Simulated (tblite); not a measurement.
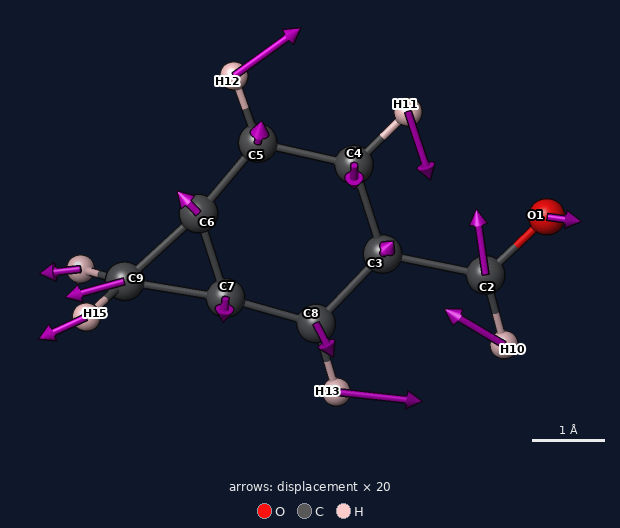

A relaxation of C8H6O. The starting structure is drawn; purple arrows show the displacements, 20 times their true length. The two geometries are superimposed by the best rigid fit.

The picture is a ball-and-stick view, seen at a tilt.

Level of theory: tblite, GFN2-xTB geometry optimisation, gas phase. 

Describe the change and its energy.

After 15 geometry steps the energy has fallen by 4.47 kcal/mol. An H atom moves most after the best rigid fit: 0.062 Å. By element the largest moves are H 0.062 Å, C 0.048 Å, O 0.026 Å. Among the contacts that change: C–C 1.343 → 1.383 Å, C–C 1.449 → 1.488 Å, C–C 1.428 → 1.395 Å, C–C 1.396 → 1.423 Å. Among the angles between lasting bonds that change: O–C–C 121.9° → 125.8°, C–C–H 116.6° → 113.5°, C–C–H 123.2° → 126.0°.

The GFN2-xTB geometry optimisation behind this (15 atoms in its input) took 0.31 s of wall time on one thread of Intel Xeon at 2.5 GHz, with a peak memory of 0.18 GiB. The host was shared with other jobs.
